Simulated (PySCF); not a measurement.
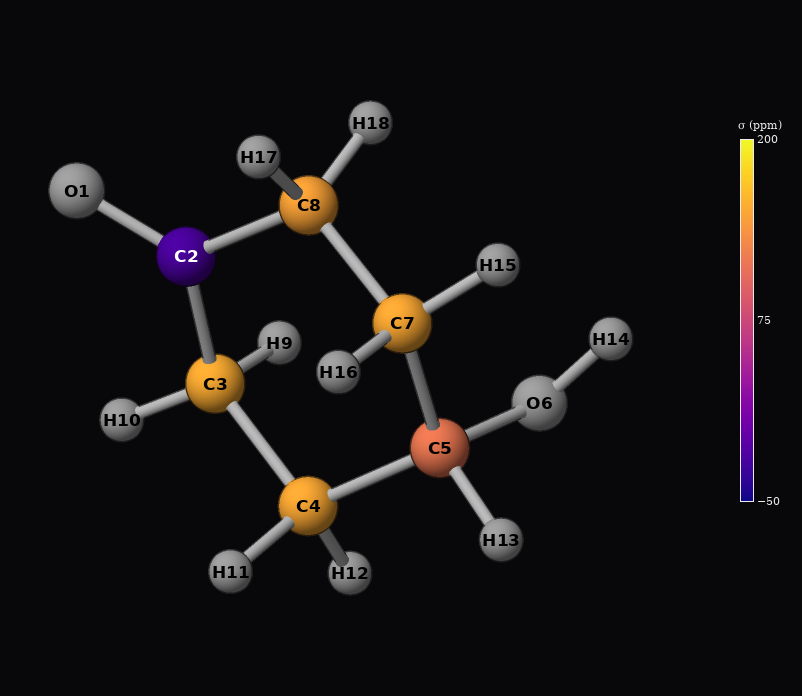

Atoms are coloured by their isotropic NMR shieldings (C only, the others grey). Geometry: a frame of a GFN2-xTB molecular-dynamics simulation, not a minimum. Level of theory: GIAO PBE0/pcSseg-1 NMR shielding, non-relativistic, gas phase (PySCF 2.14.0).

Which C atom is the most shielded (lowest chemical shift)?

Answer. C3 (153.2 ppm).

Which C atom is the least shielded (highest chemical shift)?

Answer. C2 (−18.0 ppm).

How wide is the range of C shifts?

Answer. 171.2 ppm.

List the isotropic NMR shieldings of the C atoms.

```csv
atom,σ (ppm)
C2,−18.0
C3,153.2
C4,152.0
C5,116.1
C7,151.4
C8,148.1
```

Cost: the PBE0/pcSseg-1 NMR shielding run behind this (18 atoms in its input) needed 29 s on one thread of Arm Neoverse V1, with a peak memory of 0.87 GiB. The host was shared with other jobs.
